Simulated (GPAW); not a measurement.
**Atomisation calculation, with input and output: SnHSF**

SnHSF, computed with RPBE/real-space grid, scalar-relativistic datasets (GPAW 26.7.0).

The geometry comes from this level: GFN2-xTB.

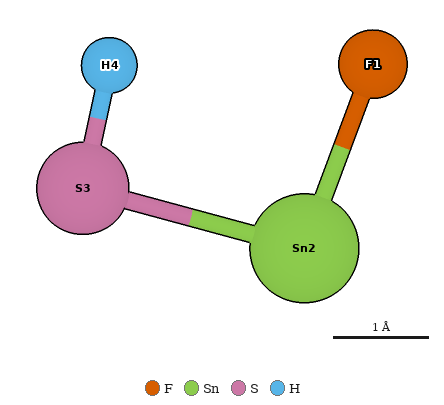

Figure 1. The structure (ball-and-stick view, seen on its broad side; atoms are numbered from 1 in the order of the input). Sticks mark near contacts.

**The input (molecule_atomise.py)**
```python
from ase import Atoms
from ase.io import read
from gpaw import GPAW
from gpaw.utilities.adjust_cell import adjust_cell

molecule = read("molecule.xyz")
adjust_cell(molecule, 5.0, h=0.22)

calc = GPAW(mode="fd",
            h=0.22,
            xc="RPBE",
            nbands=-10,
            eigensolver={"name": "davidson", "niter": 1},
            maxiter=80,
            symmetry="off",
            txt="molecule.txt")
molecule.calc = calc

xcs = ["GGA_X_OPTX+GGA_C_LYP", "LDA", "HCTH407", "TPSS"]
e = molecule.get_potential_energy()
e_mol = {"RPBE": e}
for xc in xcs:
    e_mol[xc] = e + calc.get_xc_difference(xc)

e_atom = {}
for symbol in sorted(set(molecule.symbols)):
    atom = Atoms(symbol, cell=molecule.cell, pbc=molecule.pbc)
    atom.center()
    atom.calc = GPAW(mode="fd",
                     h=0.22,
                     xc="RPBE",
                     eigensolver={"name": "davidson", "niter": 1},
                     maxiter=150,
                     symmetry="off",
                     hund=True,
                     txt=f'{symbol}_atom.txt')
    e = atom.get_potential_energy()
    e_atom[symbol] = {"RPBE": e}
    for xc in xcs:
        e_atom[symbol][xc] = e + atom.calc.get_xc_difference(xc)

atomisation = {xc: sum(e_atom[x][xc] for x in molecule.symbols) - e_mol[xc] for xc in e_mol}
for xc, de in atomisation.items():
    print(f'{xc:32} {de:9.3f} eV')
```

**File molecule.xyz**
```
4

F     -1.725120    -0.577540     0.241540
Sn    -0.659370     1.154520     0.622740
S      1.450500     0.301470    -0.274160
H      0.933990    -0.878460    -0.590120
```

Machine: 1 thread of Arm Neoverse V2, 24 GiB of memory available, shared host.

Launch command:
```bash
python3 molecule_atomise.py
```

**What the program printed**
```
RPBE                                11.872 eV
GGA_X_OPTX+GGA_C_LYP                11.944 eV
LDA                                 14.332 eV
HCTH407                             12.131 eV
TPSS                                12.326 eV
```

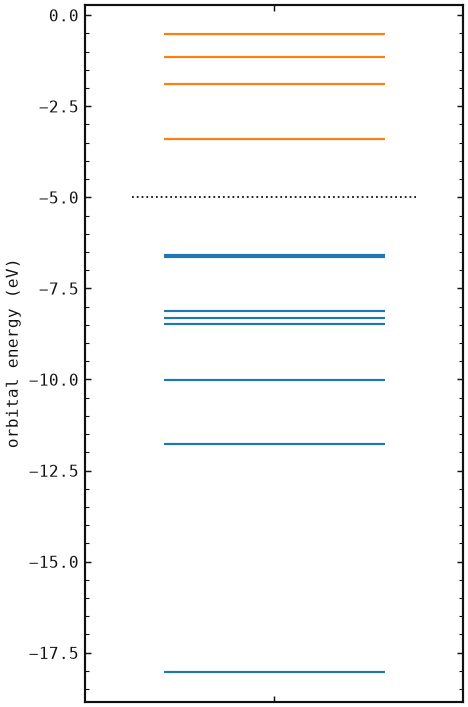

Figure 2. Orbital energies near the frontier; the dotted line parts filled from empty levels, and levels within 0.02 eV of each other stand side by side. Highest filled −6.59 eV, lowest empty −3.41 eV, 3.18 eV apart.

**Key numbers**

- outcome: converged
- energy relative to the program's reference atoms: −16.1819 eV
- atomisation energy: 11.872 eV
- HOMO: −6.59 eV
- LUMO: −3.41 eV
- dipole moment: 2.75 D
- wall time: 3 min
- peak memory: 1.4 GiB

Settings chosen away from the usual ones: fixspin set to false; nbands set to -10; solver set to davidson; niter set to 1. On so coarse a grid the energy depends on the position of the molecule, which gives spurious forces.
